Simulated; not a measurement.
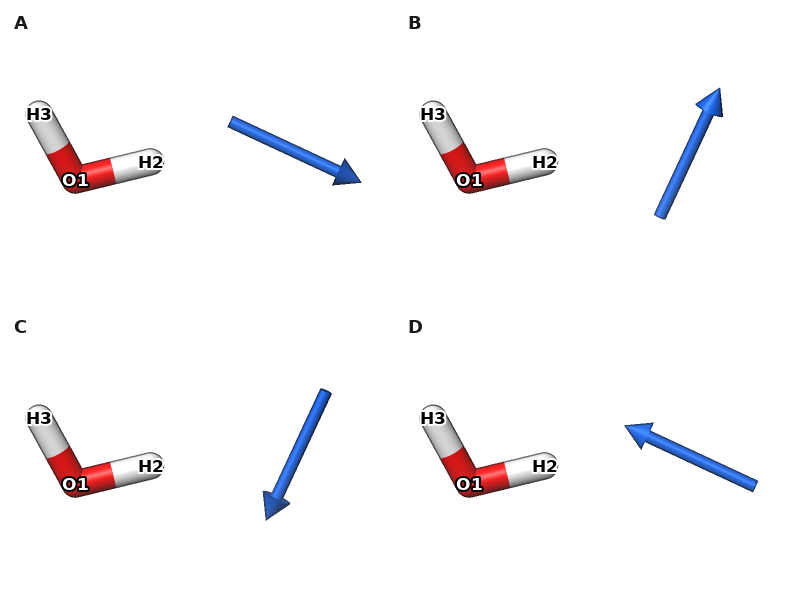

The same molecule four times, each with an arrow. The geometry was computed by an optimisation with PBE0-D4/def2-TZVP. No frequency run is at hand to confirm it as a minimum. Level of theory: RKS PBE0-D4/def2-TZVP.

Which arrow points along the dipole moment, from the negative to the positive end?

B. The dipole moment is 2.07 D; it points from the side of O1 to the side of H2, H3 (the outermost atoms at the two ends).

Cost: the PBE0-D4/def2-TZVP relaxation behind this (3 atoms in its input) took 0.55 s of wall time on 4 threads (processor not recorded). The program was a development build.
